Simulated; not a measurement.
# Reading g(r): amorphous 68HfO₂–32La₂O₃ (mol %)

Amorphous 68HfO₂–32La₂O₃ (mol %) at 7.32 g/cm³. 91 atoms were melted at 5000 K with the pair potential of Pedone and co-workers (2006) and cooled to 300 K at 50 K/ps; then Hf took the place of Zr and La took the place of Nd. After that cell and atoms were relaxed with PBE, which took the density from 7.04 to 7.32 g/cm³. g(r) compares the number of pairs at each distance with that of a uniform spread of atoms, here smoothed by 0.07 Å.

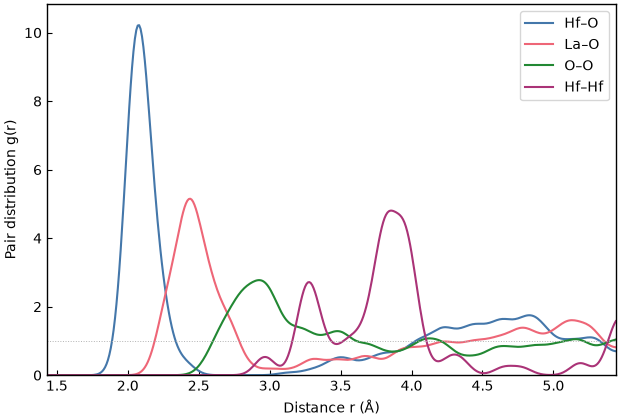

**Which pair of atoms stands closest, and where is its first peak?** Hf–O, at 2.08 Å.

**How many O neighbours has a Hf atom, and does the number depend on a cutoff?** The Hf–O bonds average 2.11 Å, with a spread of 0.09 Å, and no Hf–O pair lies between 2.43 and 3.13 Å, so neighbours can be counted without a choice of cutoff: 5.88 for each Hf atom on average.

Unless a measurement is named, the values are calculated.

The run (cell relaxation, PBE, La16Hf17O58, 91 atoms, k-mesh 1×1×1, cutoff 420 eV) took 4.3 min on 4 threads of Intel Xeon 6975P-C (Granite Rapids), shared host.
